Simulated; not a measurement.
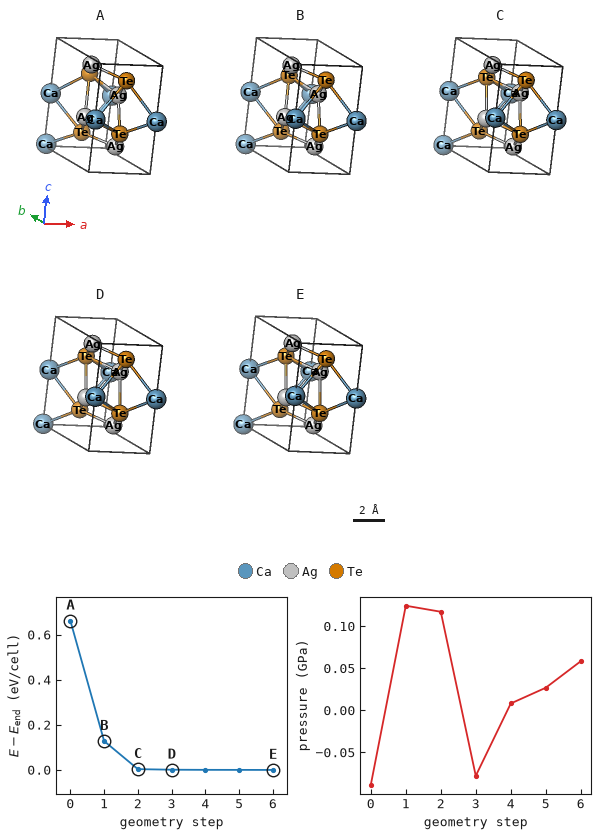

Frames of a relaxation of a crystal of CaAg₂Te₂ (built on the BaCu2S2-139 type type), marked on the history of the run. The picture is a ball-and-stick view of the cell of the calculation, reduced to other axes, seen slightly off an axis. Lengths and directions refer to the drawn axes.

Case: shaken.

Theory: DFT, PBEsol, plane waves, PAW.

The input:
```yaml
crystal:
  lattice:
    - [-2.1394654712, 2.1418469882, 7.4803708781]
    - [3.9673545649, -3.98172597, 14.7924399855]
    - [2.1356193111, 1.9870168249, -7.4389543551]
  atoms:
    - { symbol: Ca, position: [0.024967959, 0.0218033899, 0.0774565315] }
    - { symbol: Ag, position: [0.7727100913, 0.1309353901, 0.5324673387] }
    - { symbol: Ag, position: [0.2279362232, 0.3925606306, 0.5064222017] }
    - { symbol: Te, position: [0.6031871351, 0.3114700638, 0.0060234468] }
    - { symbol: Te, position: [0.4060153014, 0.1903216153, 0.0194552616] }
    - { symbol: Ca, position: [0.0057446603, 0.4867121487, -0.0168840468] }
    - { symbol: Ag, position: [0.7094968365, 0.606091649, 0.4364493106] }
    - { symbol: Ag, position: [0.2218378469, 0.8781339912, 0.4816323158] }
    - { symbol: Te, position: [0.6029289019, 0.8053510348, 0.0030400329] }
    - { symbol: Te, position: [0.4522351528, 0.7253424763, 0.0953160637] }
kpoints:
  mp_grid: { grid: [6, 6, 6] }
hamiltonian:
  xc: pbesol
scf:
  occupations: { method: fermi_dirac, width: 0.05 }
relax:
  f_tol: 0.01
  cell: {}
  max_steps: 120
output:
  write_density: true
  write_potential: true
  elf: true
  volumetric_format: npy
```

Run as
```bash
dft run input.yaml --threads 2 --pin off --max-ram 2211MiB --backend cpu --events-out ev --progress --plain --runs-dir out
```

Describe the path.

Answer. The run was cut off at its time limit before the relaxation converged, so the last structure is only a point on the way. The atom that moves furthest relative to the cell is Te10 (0.38 Å roughly along [−2 −1 −1]). Largest moves by element: Te 0.38 Å, Ag 0.24 Å, Ca 0.19 Å. Cell: a 4.129 → 4.103 Å (−0.6 %), b 7.990 → 8.041 Å (+0.6 %), c 8.239 → 8.201 Å (−0.5 %), α 106.1° → 105.5°, γ 103.8° → 104.9°. Volume −0.7 %. Among the contacts that change: Ag7–Te10 3.437 → 2.887 Å, Te9–Te10 3.009 → 3.429 Å, Ag2–Ag3 3.118 → 2.898 Å, Ag3–Te10 3.072 → 2.868 Å. Bond angles that change, for instance: Te4–Ag7–Te10 132.3° → 118.8°, Te10–Ag7–Te10 80.3° → 90.4°, Te9–Ag8–Te10 129.8° → 119.7°. Within 0.06 Å the space group is P1 at the start and C2/m at the end; at a tighter tolerance small leftover displacements or strains of the cell lower it. The energy falls by 0.662 eV per cell of the calculation in 6 geometry steps. Largest force component: 1.7 eV/Å at the start, 0.0064 eV/Å at the end. Pressure: −0.09 GPa at the start and 0.06 GPa at the end. From step 0 to 1: Te10 moves most (0.20 Å), volume −0.4 %, energy −0.534 eV per cell of the calculation. From step 1 to 2: Ag and Te atoms move most (0.18 Å), volume −0.4 %, energy −0.125 eV per cell of the calculation. From step 2 to 3: Te10 moves most (0.03 Å), volume +0.2 %, energy −2.5 meV per cell of the calculation. From step 3 to 6: Ca1 moves most (0.09 Å), volume −0.2 %, energy −1.0 meV per cell of the calculation.

Timing: the PBEsol relaxation behind this (10 atoms in its input) was stopped at its time limit after 25 min of wall time on 2 threads of Arm Neoverse V1, with a peak memory of 1.9 GiB. The host was shared, and the program was a development build.
